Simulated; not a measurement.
# Geometry relaxation of SiHClF

The run: geometry relaxation of SiHClF, multiplicity 2. Method and program: B3LYP/def2-SVP, UKS.

Figures and captions count atoms from 1; the log counts them from 0 in places.

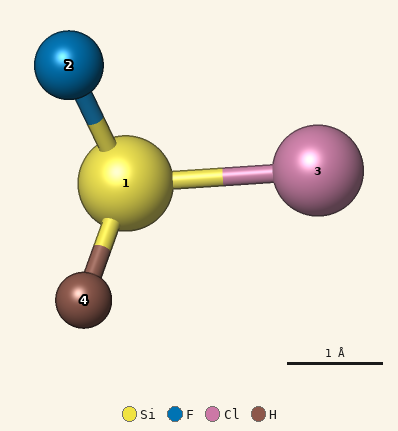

*The input geometry (ball-and-stick view, seen at a tilt; atoms are numbered from 1 in the order of the input).*

Bond lengths as drawn: Cl–Si 2.03 Å, F–Si 1.58 Å and H–Si 1.47 Å.

## Input file
```yaml
crystal:
  periodic: [false, false, false]
  atoms:
    - {symbol: Si, position_ang: [-0.274200, 0.722000, -0.596700]}
    - {symbol: F, position_ang: [0.917700, 1.292700, -1.464400]}
    - {symbol: Cl, position_ang: [-0.652900, 2.033600, 0.904000]}
    - {symbol: H, position_ang: [-1.456100, 0.571700, -1.450200]}
basis:
  gaussian:
    orbitals: def2-SVP
magnetization:
  spin_polarized: true
  initial_magnetization: 1
hamiltonian:
  xc: {name: B3LYP}
relax: {}
```

Machine: 1 thread of Arm Neoverse V1, 24 GiB of memory available, shared host.

Launch command:
```bash
dft run run.yaml --threads 1 --pin off --max-ram 3480MiB --events-out events.jsonl --progress --plain --runs-dir runs
```

## The program's output
```
The last accepted step is kept in runs//last_step.txt (removed where the run ends without a failure and the disk answers)
Functional definition: B3LYP
  name "B3LYP"
  parameter a0 = 0.2
  parameter ax = 0.72
  parameter ac = 0.81
  exchange = (1 - a0 - ax)*slater_x + ax*b88_x + a0*exact_x
  correlation = (1 - ac)*vwn_rpa_c + ac*lyp_c
537 factors; integrals over basis functions are off by at most 2.8e-4 eV
mean field evaluation 1: about -23125.3643 eV, gradient 2.2e1 eV
mean field evaluation 2: about -23122.6694 eV, gradient 3.7e1 eV
mean field evaluation 4: about -23126.8918 eV, gradient 8.5e-1 eV
mean field evaluation 8: about -23126.8964 eV, gradient 1.5e-2 eV
mean field -23126.89643802 eV, -849.8977681238 hartree, gradient 5.4e-5 eV, S^2 0.751364; 0 other end points of the search recorded, 0 dependent functions left out
the calculation of the forces begins
reference -23126.89662524 eV, -849.8977750039 hartree; 21, 20 occupied and 34, 35 virtual orbitals, 537 factors
relax step   1: F+E_penalty+E_count = -23126.89643802 eV  Δ(F+E_penalty+E_count) = +0.000e0 eV  max|allowed force component| = 1.272e0 eV/Å  Δτ_max = 0.0000 Å  (24 SCF iters, accepted)
these checks for a lower state are left out or cut short: starts, cluster_reference, orbital_swaps, neighbouring_geometries, increment
537 factors; integrals over basis functions are off by at most 2.8e-4 eV
mean field evaluation 16: about -23126.9536 eV, gradient 3.2e-2 eV
mean field -23126.95505190 eV, -849.8999221443 hartree, gradient 4.1e-5 eV, S^2 0.751591; 0 other end points of the search recorded, 0 dependent functions left out
the calculation of the forces begins
reference -23126.95523809 eV, -849.8999289864 hartree; 21, 20 occupied and 34, 35 virtual orbitals, 537 factors
relax step   2: F+E_penalty+E_count = -23126.95505190 eV  Δ(F+E_penalty+E_count) = -5.861e-2 eV  max|allowed force component| = 6.949e-1 eV/Å  Δτ_max = 0.0416 Å  (25 SCF iters, accepted)
these checks for a lower state are left out or cut short: starts, cluster_reference, orbital_swaps, neighbouring_geometries, increment
537 factors; integrals over basis functions are off by at most 2.9e-4 eV
mean field -23126.96787064 eV, -849.9003932240 hartree, gradient 1.8e-5 eV, S^2 0.751597; 0 other end points of the search recorded, 0 dependent functions left out
the calculation of the forces begins
reference -23126.96805745 eV, -849.9004000894 hartree; 21, 20 occupied and 34, 35 virtual orbitals, 537 factors
relax step   3: F+E_penalty+E_count = -23126.96787064 eV  Δ(F+E_penalty+E_count) = -1.282e-2 eV  max|allowed force component| = 1.779e-1 eV/Å  Δτ_max = 0.0240 Å  (24 SCF iters, accepted)
these checks for a lower state are left out or cut short: starts, cluster_reference, orbital_swaps, neighbouring_geometries, increment
537 factors; integrals over basis functions are off by at most 2.9e-4 eV
mean field -23126.96930130 eV, -849.9004457999 hartree, gradient 1.2e-5 eV, S^2 0.751627; 0 other end points of the search recorded, 0 dependent functions left out
the calculation of the forces begins
reference -23126.96948766 eV, -849.9004526484 hartree; 21, 20 occupied and 34, 35 virtual orbitals, 537 factors
relax step   4: F+E_penalty+E_count = -23126.96930130 eV  Δ(F+E_penalty+E_count) = -1.431e-3 eV  max|allowed force component| = 2.969e-2 eV/Å  Δτ_max = 0.0108 Å  (26 SCF iters, accepted)
these checks for a lower state are left out or cut short: starts, cluster_reference, orbital_swaps, neighbouring_geometries, increment
537 factors; integrals over basis functions are off by at most 2.9e-4 eV
mean field evaluation 32: about -23126.9694 eV, gradient 4.8e-5 eV
mean field -23126.96935316 eV, -849.9004477059 hartree, gradient 5.0e-5 eV, S^2 0.751617; 0 other end points of the search recorded, 0 dependent functions left out
the calculation of the forces begins
reference -23126.96953956 eV, -849.9004545560 hartree; 21, 20 occupied and 34, 35 virtual orbitals, 537 factors
relax step   5: F+E_penalty+E_count = -23126.96935316 eV  Δ(F+E_penalty+E_count) = -5.186e-5 eV  max|allowed force component| = 4.435e-3 eV/Å  Δτ_max = 0.0019 Å  (20 SCF iters, accepted)
```

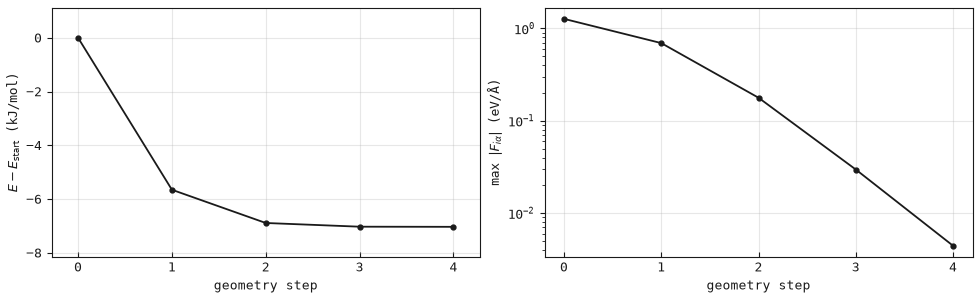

*Progress of the relaxation, step by step (the first geometry is step 0 here and step 1 in the log).*

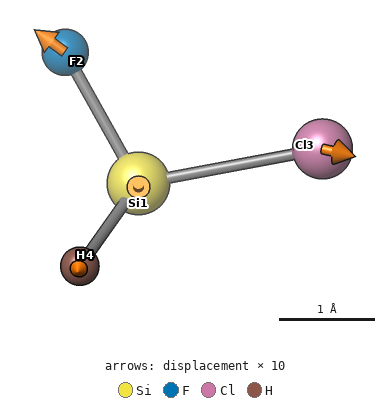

*The starting structure with the displacements as orange arrows, magnified 10 times (ball-and-stick view, seen at a tilt). The two geometries are laid on each other by the best rigid fit.*

F2 moves most after the best rigid fit: 0.042 Å. By element the largest moves are F 0.042 Å, Cl 0.039 Å, Si 0.033 Å, H 0.020 Å. Among the contacts that change: Si1–F2 1.581 → 1.627 Å, Si1–Cl3 2.029 → 2.074 Å, Si1–H4 1.466 → 1.500 Å. The energy falls by 7.04 kJ/mol in 4 geometry steps. The largest force component goes from 1.3 to 0.0044 eV/Å. (Atoms are counted from 1 in the order of the input.)

```
537 factors; integrals over basis functions are off by at most 2.9e-4 eV
mean field -23126.96935316 eV, -849.9004477059 hartree, gradient 5.0e-5 eV, S^2 0.751617; 1 other end points of the search recorded, 0 dependent functions left out
the calculation of the forces begins
reference -23126.96953956 eV, -849.9004545560 hartree; 21, 20 occupied and 34, 35 virtual orbitals, 537 factors
Total energy: -23126.96953956 eV, -849.9004545560 hartree
Atom 0 at    -0.261053     0.695084    -0.582091 Å, force    -0.003130     0.002378     0.002820 eV/Å
Atom 1 at     0.942055     1.295486    -1.498093 Å, force    -0.002291    -0.000777    -0.001075 eV/Å
Atom 2 at    -0.674159     2.051154     0.932017 Å, force     0.000987    -0.001932    -0.001400 eV/Å
Atom 3 at    -1.472344     0.578276    -1.459133 Å, force     0.004435     0.000331    -0.000345 eV/Å
Dipole moment:    -0.161048    -0.243416    -0.015450 e Å
```

## Trajectory as extended XYZ (Å, eV, eV/Å), 5 frames, from step=1 to step=5
```
4
Properties=species:S:1:pos:R:3:forces:R:3 step=1 energy=-23126.89644
Si   -0.2742    0.7220   -0.5967   -0.5417  -1.2721   0.7794
F     0.9177    1.2927   -1.4644    1.2600   0.6376  -1.0372
Cl   -0.6529    2.0336    0.9040   -0.2344   0.5906   0.6336
H    -1.4561    0.5717   -1.4502   -0.4839   0.0439  -0.3758
4
Properties=species:S:1:pos:R:3:forces:R:3 step=2 energy=-23126.95505
Si   -0.2503    0.6884   -0.5909   -0.5962  -0.2078   0.6460
F     0.9277    1.2935   -1.4896    0.6949   0.3173  -0.5281
Cl   -0.6780    2.0487    0.9208    0.0295  -0.0423   0.0111
H    -1.4648    0.5894   -1.4475   -0.1283  -0.0671  -0.1290
4
Properties=species:S:1:pos:R:3:forces:R:3 step=3 energy=-23126.96787
Si   -0.2614    0.7034   -0.5862   -0.1346  -0.0981   0.1779
F     0.9434    1.2907   -1.4993    0.0960   0.0942  -0.0902
Cl   -0.6744    2.0532    0.9409    0.0171  -0.0402  -0.0976
H    -1.4731    0.5728   -1.4628    0.0215   0.0441   0.0099
4
Properties=species:S:1:pos:R:3:forces:R:3 step=4 energy=-23126.96930
Si   -0.2600    0.6935   -0.5821   -0.0205   0.0297   0.0010
F     0.9423    1.2961   -1.4980   -0.0052  -0.0080   0.0018
Cl   -0.6746    2.0514    0.9314    0.0067  -0.0161  -0.0093
H    -1.4731    0.5791   -1.4586    0.0190  -0.0055   0.0064
4
Properties=species:S:1:pos:R:3:forces:R:3 step=5 energy=-23126.96935
Si   -0.2611    0.6951   -0.5821   -0.0031   0.0024   0.0028
F     0.9421    1.2955   -1.4981   -0.0023  -0.0008  -0.0011
Cl   -0.6742    2.0512    0.9320    0.0010  -0.0019  -0.0014
H    -1.4723    0.5783   -1.4591    0.0044   0.0003  -0.0003
```

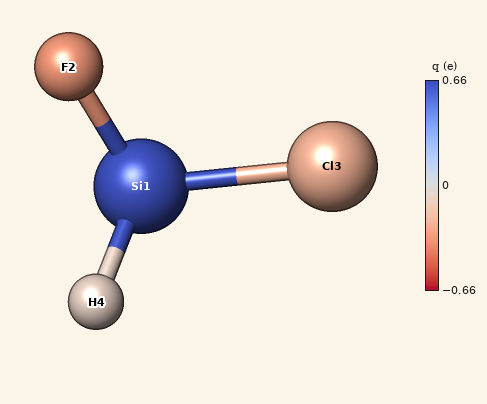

*Mulliken charges, as the colour of each atom (ball-and-stick view, seen on its broad side; atoms are numbered from 1 in the order of the input).*

By element: Si +0.63, F −0.33, Cl −0.23 and H −0.08 e.

## Summary

```tsv
quantity	value
outcome	converged
total energy	−849.900455 hartree
basis functions	55
largest force	0.005 eV/Å
⟨S²⟩	0.752
SCF solution under orbital rotations	stable
dipole moment	1.40 D
wall time	11 s
peak memory	0.13 GiB
```
